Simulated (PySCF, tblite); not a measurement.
# Ge2H10OSi2: geometry, infrared bands and NMR shifts

Aim: predict the infrared bands and NMR shifts of Ge2H10OSi2 (`[SiH3][O][GeH2][GeH2][SiH3]`).

Programs: tblite 0.8.0 and PySCF 2.14.0, with density-fitted response routines of our own. Each step states its level of theory. These are calculated values for one molecule in the gas phase, unless marked as measured. Atoms count from 0, in the outputs and in this text.

### Step 1. The starting structure

15 atoms, charge 0, multiplicity 1; geometry from: force field or distance geometry start.

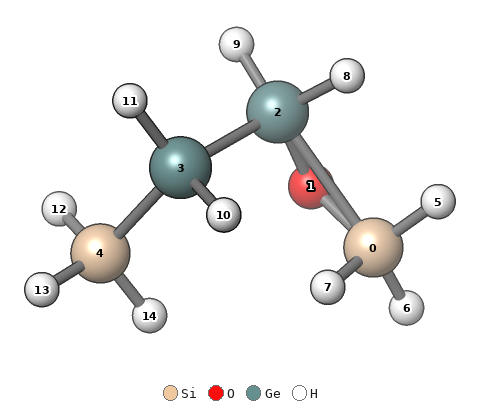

As it starts; silicon light orange, oxygen red, germanium teal, hydrogen white, atoms numbered.

### Step 2. Geometry optimisation with GFN2-xTB

The job: settings as JSON, then the geometry in Å.

```
{"job": {"kind": "relax", "xc": "GFN2-xTB", "basis": "xTB"}, "charge": 0, "multiplicity": 1}
Si     2.281900    -0.697800    -0.453100
O      1.485900     0.781400    -0.885200
Ge     0.746200     1.379400     0.637900
Ge    -1.191500     0.077700     1.169200
Si    -2.327900    -0.420300    -0.767700
H      3.258700    -0.462000     0.608200
H      2.971100    -1.221000    -1.637100
H      1.288300    -1.684400    -0.008000
H      1.751200     1.359600     1.813800
H      0.278300     2.846000     0.412000
H     -0.740300    -1.254500     1.844200
H     -2.112800     0.857000     2.146200
H     -2.760100     0.835100    -1.405500
H     -3.498900    -1.245300    -0.468100
H     -1.434500    -1.142900    -1.680300
```

On the command line:

```bash
> OMP_NUM_THREADS=1 python probes_run.py task.json out
```

This one command runs all jobs of the session in turn.

Output:

```text
step      E/eV     max force
  0    -450.19647    2.447
  1    -450.32949    1.680
  2    -450.42843    2.127
  3    -450.48440    0.742
  4    -450.54809    0.552
  5    -450.60918    0.757
  6    -450.63465    0.657
  7    -450.66715    0.348
  8    -450.68496    0.372
  9    -450.70851    0.543
 10    -450.73272    0.544
 11    -450.75356    0.361
 12    -450.76713    0.295
 13    -450.77560    0.269
 14    -450.78242    0.252
 15    -450.79036    0.225
 16    -450.79850    0.218
 17    -450.80464    0.175
 18    -450.80901    0.191
 19    -450.81315    0.145
 20    -450.81733    0.191
 21    -450.82217    0.210
 22    -450.82773    0.234
 23    -450.83343    0.266
 24    -450.83852    0.192
 25    -450.84236    0.136
 26    -450.84497    0.135
 27    -450.84745    0.165
 28    -450.85039    0.178
 29    -450.85298    0.142
 30    -450.85461    0.107
 31    -450.85550    0.062
 32    -450.85618    0.073
 33    -450.85705    0.083
 34    -450.85829    0.120
 35    -450.85980    0.113
 36    -450.86115    0.077
 37    -450.86201    0.063
 38    -450.86248    0.049
 39    -450.86286    0.050
 40    -450.86327    0.054
 41    -450.86376    0.064
 42    -450.86431    0.055
 43    -450.86482    0.054
 44    -450.86528    0.050
 45    -450.86575    0.079
 46    -450.86626    0.085
 47    -450.86676    0.055
 48    -450.86709    0.035
 49    -450.86729    0.040
 50    -450.86751    0.065
 51    -450.86782    0.077
 52    -450.86816    0.065
 53    -450.86838    0.035
 54    -450.86848    0.019
 55    -450.86854    0.021
 56    -450.86864    0.032
 57    -450.86880    0.045
 58    -450.86902    0.048
 59    -450.86923    0.041
 60    -450.86938    0.026
 61    -450.86948    0.026
 62    -450.86959    0.039
 63    -450.86977    0.051
 64    -450.87002    0.049
 65    -450.87026    0.028
 66    -450.87040    0.027
 67    -450.87047    0.021
 68    -450.87052    0.021
 69    -450.87057    0.021
 70    -450.87064    0.026
 71    -450.87075    0.033
 72    -450.87090    0.038
 73    -450.87104    0.034
 74    -450.87112    0.016
 75    -450.87117    0.015
 76    -450.87121    0.023
 77    -450.87129    0.038
 78    -450.87146    0.054
 79    -450.87174    0.062
 80    -450.87207    0.051
 81    -450.87230    0.031
 82    -450.87242    0.020
 83    -450.87250    0.023
 84    -450.87264    0.036
 85    -450.87285    0.047
 86    -450.87307    0.042
 87    -450.87320    0.024
 88    -450.87326    0.020
 89    -450.87330    0.017
 90    -450.87334    0.015
 91    -450.87340    0.019
 92    -450.87349    0.025
 93    -450.87358    0.026
 94    -450.87366    0.018
 95    -450.87369    0.011
 96    -450.87371    0.012
 97    -450.87373    0.021
 98    -450.87378    0.029
 99    -450.87386    0.032
100    -450.87396    0.023
101    -450.87404    0.019
102    -450.87409    0.014
103    -450.87414    0.016
104    -450.87421    0.024
105    -450.87436    0.034
106    -450.87461    0.040
107    -450.87491    0.043
108    -450.87512    0.038
109    -450.87524    0.020
110    -450.87529    0.013
111    -450.87531    0.011
112    -450.87534    0.014
113    -450.87539    0.019
114    -450.87544    0.020
115    -450.87550    0.022
116    -450.87554    0.015
117    -450.87556    0.011
118    -450.87558    0.012
119    -450.87559    0.011
120    -450.87561    0.010
```

The steps of the relaxation: (not every step is listed)

| step | energy from step 0 (eV) | largest force (eV/Å) |
| --- | --- | --- |
| 0 | 0.0000 | 2.4473 |
| 1 | -0.1330 | 1.6803 |
| 2 | -0.2320 | 2.1267 |
| 3 | -0.2879 | 0.7422 |
| 4 | -0.3516 | 0.5521 |
| 5 | -0.4127 | 0.7571 |
| 6 | -0.4382 | 0.6567 |
| 7 | -0.4707 | 0.3477 |
| 8 | -0.4885 | 0.3720 |
| 18 | -0.6125 | 0.1913 |
| 28 | -0.6539 | 0.1780 |
| 38 | -0.6660 | 0.0488 |
| 48 | -0.6706 | 0.0354 |
| 58 | -0.6726 | 0.0482 |
| 68 | -0.6741 | 0.0210 |
| 78 | -0.6750 | 0.0544 |
| 88 | -0.6768 | 0.0205 |
| 98 | -0.6773 | 0.0291 |
| 108 | -0.6787 | 0.0383 |
| 115 | -0.6790 | 0.0221 |
| 116 | -0.6791 | 0.0154 |
| 117 | -0.6791 | 0.0111 |
| 118 | -0.6791 | 0.0118 |
| 119 | -0.6791 | 0.0112 |
| 120 | -0.6791 | 0.0101 |

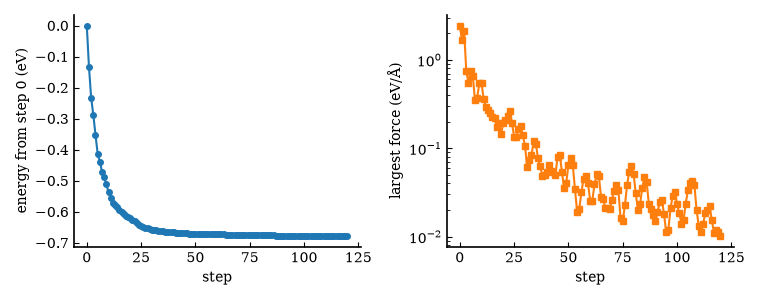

Energy and force, step by step.

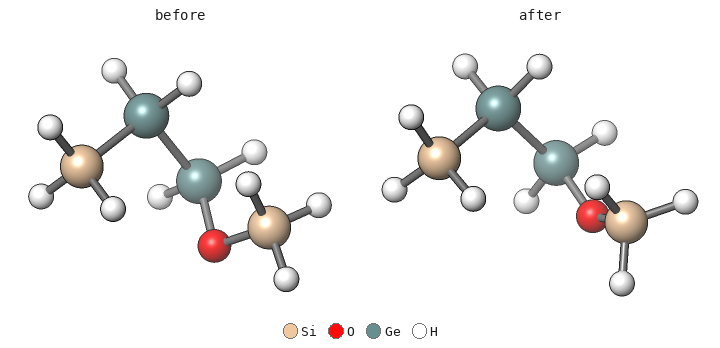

Before and after, at one scale.

Distances of close pairs at the start and the end, largest changes first:

| bond | before (Å) | after (Å) | change (Å) |
| --- | --- | --- | --- |
| Si0–Ge2 | 2.804 | 3.169 | +0.365 |
| Si0–O1 | 1.734 | 1.615 | -0.119 |
| Ge3–Si4 | 2.300 | 2.354 | +0.054 |
| Ge3–H10 | 1.560 | 1.520 | -0.040 |
| Ge2–H9 | 1.556 | 1.522 | -0.034 |
| Ge3–H11 | 1.553 | 1.519 | -0.033 |
| O1–Ge2 | 1.796 | 1.770 | -0.026 |
| Ge2–H8 | 1.547 | 1.527 | -0.020 |

The final coordinates are the input of the step that follows.

### Step 3. Harmonic vibrations with GFN2-xTB

The job: settings as JSON, then the geometry in Å.

```
{"job": {"kind": "ir", "xc": "GFN2-xTB", "basis": "xTB"}, "charge": 0, "multiplicity": 1}
Si     2.305687    -0.786228    -0.550110
O      1.797705     0.710957    -0.220560
Ge     0.717959     1.531362     0.916805
Ge    -1.257679     0.189812     1.135935
Si    -2.330289    -0.572114    -0.816349
H      3.398271    -1.133860     0.359408
H      2.708254    -0.701644    -1.950038
H      1.199701    -1.743704    -0.365566
H      1.605591     1.760091     2.138230
H      0.612863     2.885992     0.230390
H     -0.882957    -0.931033     2.091337
H     -2.177486     0.988857     2.043659
H     -2.862572     0.570395    -1.564193
H     -3.446996    -1.451329    -0.459549
H     -1.392466    -1.309565    -1.662980
```

Output:

```text
mode    cm-1     km/mol
  1     -20.4      0.00
  2      15.2      0.32
  3      46.8      0.17
  4      56.4      1.89
  5      70.3      0.59
  6      84.2      0.93
  7     153.7     10.94
  8     234.3      6.82
  9     250.6     19.81
 10     328.0     17.31
 11     358.4     13.98
 12     400.8     62.88
 13     458.9     23.37
 14     464.3     20.05
 15     575.5    601.34
 16     599.7     30.94
 17     606.5     66.38
 18     622.1    247.22
 19     630.3     51.74
 20     680.6    273.98
 21     753.1    294.42
 22     771.4    386.23
 23     775.7    106.71
 24     780.0    109.38
 25     799.8    282.25
 26     821.0    294.27
 27     829.3    449.83
 28     886.8    164.61
 29     954.4    355.09
 30    1754.6    530.93
 31    1819.7    185.23
 32    1847.8    687.99
 33    1889.6    699.49
 34    2132.2    379.15
 35    2234.8    197.12
 36    2238.5    221.15
 37    2241.4    388.35
 38    2262.0    267.42
 39    2281.8    282.73
```

The strongest bands and the atoms that carry them (share of the mass-weighted mode):

| cm⁻¹ | km/mol | atoms |
| --- | --- | --- |
| 576 | 601.3 | H10 42 %, H11 17 %, H9 14 % |
| 771 | 386.2 | H14 35 %, H13 28 %, H12 18 % |
| 829 | 449.8 | H7 31 %, H5 29 %, H6 21 % |
| 1755 | 530.9 | H8 71 %, H9 26 % |
| 1848 | 688.0 | H9 67 %, H8 21 % |
| 1890 | 699.5 | H11 52 %, H10 45 % |
| 2132 | 379.1 | H7 95 % |
| 2241 | 388.4 | H13 56 %, H12 27 %, H5 12 % |

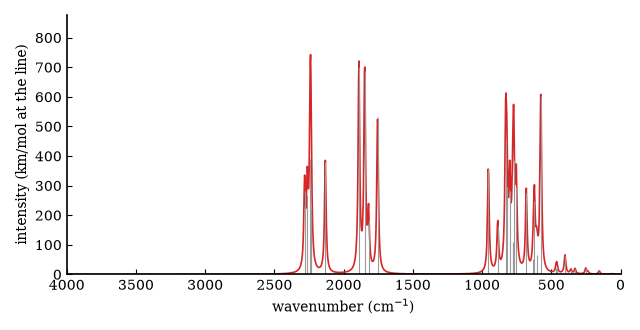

The infrared spectrum from these modes, unscaled. Lines are broadened to a width of 14 cm⁻¹ (Lorentzian).

### Step 4. Shielding tensors: PBE0/pcSseg-1

Settings changed since step 3:

```diff
@@ -1,2 +1,2 @@
-{"job": {"kind": "ir", "xc": "GFN2-xTB", "basis": "xTB"}, "charge": 0, "multiplicity": 1}
+{"job": {"kind": "nmr", "xc": "PBE0", "basis": "pcSseg-1"}, "charge": 0, "multiplicity": 1}
 Si     2.305687    -0.786228    -0.550110
```

With the program's defaults for keys left out, this is: GIAO PBE0/pcSseg-1 NMR shielding, non-relativistic, gas phase.

Output:

```text
coarse grid: 57560 points
cycle   1  E = -4812.7570712299  dE = -1.154e+00  |g| = 1.421e+00  |ddm| = 3.663e+00
cycle   2  E = -4812.3109427499  dE =  4.461e-01  |g| = 2.009e+00  |ddm| = 2.249e+00
cycle   3  E = -4812.9120439156  dE = -6.011e-01  |g| = 4.369e-01  |ddm| = 1.906e+00
cycle   4  E = -4812.9453485879  dE = -3.330e-02  |g| = 9.268e-02  |ddm| = 3.373e-01
cycle   5  E = -4812.9461203059  dE = -7.717e-04  |g| = 1.758e-02  |ddm| = 7.339e-02
cycle   6  E = -4812.9461801104  dE = -5.980e-05  |g| = 3.810e-03  |ddm| = 2.437e-02
cycle   7  E = -4812.9461841059  dE = -3.996e-06  |g| = 9.539e-04  |ddm| = 5.353e-03
final grid: 114856 points
cycle   8  E = -4812.9461283861  dE = -3.806e-08  |g| = 1.049e-03  |ddm| = 1.736e-03
cycle   9  E = -4812.9461283438  dE =  4.234e-08  |g| = 1.242e-03  |ddm| = 1.247e-03
cycle  10  E = -4812.9461284770  dE = -1.332e-07  |g| = 1.122e-04  |ddm| = 7.282e-04
cycle  11  E = -4812.9461284794  dE = -2.385e-09  |g| = 1.752e-05  |ddm| = 9.810e-05
cycle  12  E = -4812.9461284794  dE = -8.458e-11  |g| = 3.414e-06  |ddm| = 1.703e-05
converged SCF energy = -4812.9461284794

GIAO shielding tensors (ppm)
atom      isotropic    diamagn.    paramagn.     s11        s22        s33       span
  0 Si     387.730     880.591    -492.862    341.936    350.256    470.997    129.062
  1 O      345.413     403.478     -58.064    230.428    391.515    414.296    183.868
  2 Ge    1357.695    2754.984   -1397.289   1174.106   1308.573   1590.405    416.300
  3 Ge    1724.931    2759.314   -1034.383   1691.214   1710.633   1772.946     81.733
  4 Si     455.998     879.850    -423.852    448.219    451.324    468.452     20.233
  5 H       26.674      29.402      -2.728     23.122     24.368     32.531      9.409
  6 H       26.624      29.720      -3.096     23.124     24.162     32.587      9.463
  7 H       26.655      31.874      -5.218     22.233     27.635     30.098      7.866
  8 H       25.807      28.304      -2.497     18.993     21.521     36.906     17.913
  9 H       26.024      28.484      -2.460     19.290     21.684     37.100     17.810
 10 H       28.017      30.598      -2.581     21.342     22.782     39.927     18.585
 11 H       28.486      29.760      -1.274     21.565     22.744     41.149     19.584
 12 H       27.860      28.420      -0.560     23.957     25.534     34.088     10.131
 13 H       27.806      28.071      -0.265     23.755     25.178     34.486     10.731
 14 H       27.769      29.025      -1.256     23.290     26.834     33.184      9.894
```

It took 41 s on 1 thread of Arm Neoverse V1, shared host; peak memory 0.85 GiB.

The references, computed at this level on geometries of the same kind, shield at (ppm): 1H TMS 31.72, 29Si TMS 349.2, 17O H2O 336.1, 73Ge GeMe4 1331. Their shielding less the atom's gives the shift. The references are single molecules in the gas phase, so shifts against H2O, NH3, PH3, H3PO4 or CFCl3 are not on the usual liquid scales and can be off by tens of ppm. Atoms listed in one row are averaged.

| atoms | environment | σ (ppm) | δ (ppm) |
| --- | --- | --- | --- |
| H8, H9 | hydrogen on a germanium bonded to Ge, O | 25.92 | 5.80 |
| H5, H6, H7 | hydrogen on a silicon bonded to O | 26.65 | 5.07 |
| H12, H13, H14 | hydrogen on a silicon bonded to Ge | 27.81 | 3.91 |
| H10, H11 | hydrogen on a germanium bonded to Ge, Si | 28.25 | 3.47 |
| Si0 | silicon bonded to O, 3 H | 387.7 | -38.6 |
| Si4 | silicon bonded to Ge, 3 H | 456.0 | -106.8 |
| O1 | oxygen bonded to Ge, Si | 345.4 | -9.3 |
| Ge2 | germanium bonded to Ge, O, 2 H | 1358 | -27 |
| Ge3 | germanium bonded to Ge, Si, 2 H | 1725 | -394 |

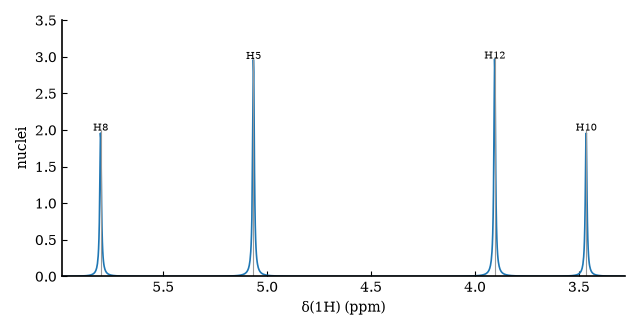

1H lines at the computed shifts, without couplings. Lines are broadened to a width of 0.01 ppm (Lorentzian).

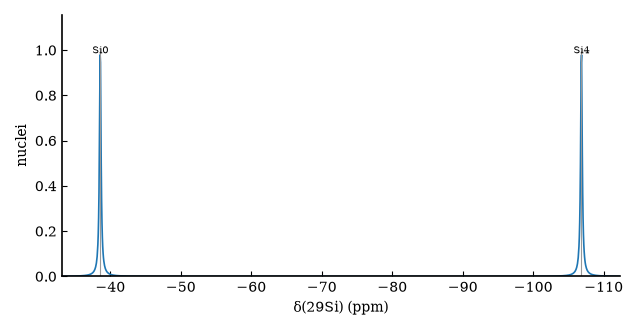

29Si lines at the computed shifts, without couplings. Lines are broadened to a width of 0.27 ppm (Lorentzian).

The run also stored atomic charges by several schemes (e):

| atoms | Mulliken | IAO | Hirshfeld | ESP fit |
| --- | --- | --- | --- | --- |
| Si0 | 0.73 | 0.88 | 0.36 | 0.58 |
| O1 | -0.83 | -0.86 | -0.33 | -0.45 |
| Ge2 | 0.56 | 0.63 | 0.33 | 0.36 |
| Ge3 | -0.36 | 0.04 | 0.14 | -0.02 |
| Si4 | 0.41 | 0.34 | 0.24 | 0.29 |

ESP fit charges:

Si0 0.58; O1 -0.45; Ge2 0.36; Ge3 -0.02; Si4 0.29; H5 -0.12; H6 -0.12; H7 -0.13; H8 -0.05; H9 -0.06; H10 -0.03; H11 -0.04; H12 -0.07; H13 -0.07; H14 -0.06

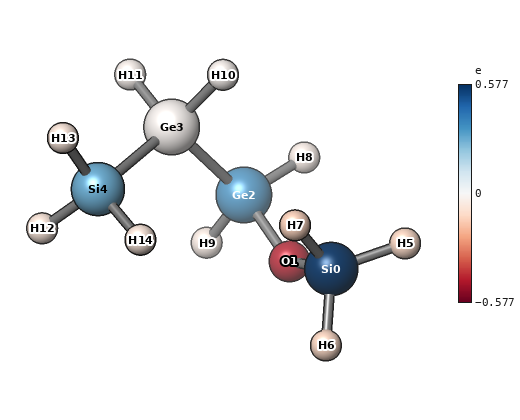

ESP fit charges, as colours on the atoms.

Mayer bond orders: Si0–O1 1.00, O1–Ge2 0.73, Ge2–Ge3 0.90, Ge3–Si4 0.88.

### Step 5. Outcome

| quantity | value |
| --- | --- |
| strongest single infrared mode (GFN2-xTB) | 1890 cm⁻¹, 699 km/mol |
| zero-point energy (GFN2-xTB) | 49.6 kcal/mol |
| 1H shifts against TMS (PBE0/pcSseg-1, means over atoms taken as alike) | 5.80, 5.07, 3.91, 3.47 ppm |
| 29Si shifts against TMS (PBE0/pcSseg-1) | -38.6, -106.8 ppm |
| 17O shifts against H2O (PBE0/pcSseg-1) | -9.3 ppm |
| 73Ge shifts against GeMe4 (PBE0/pcSseg-1) | -27, -394 ppm |

In words: Over 120 steps the energy fell by 0.679 eV; of the close pairs, Si0–Ge2 changed most, 2.804 to 3.169 Å. The lowest mode is imaginary (20i cm⁻¹), so the xTB geometry is not a minimum. The strongest single mode, at 1890 cm⁻¹, moves mainly H11 and H10. Unscaled tight-binding wavenumbers are off by several per cent, some by more. Its intensities can rank the bands wrongly. At PBE0/pcSseg-1: Shielding is most anisotropic at Ge2 (span 416 ppm, paramagnetic term -1397 ppm). Spin-orbit coupling is left out, which matters for shieldings and couplings at and beside the heavy atoms.
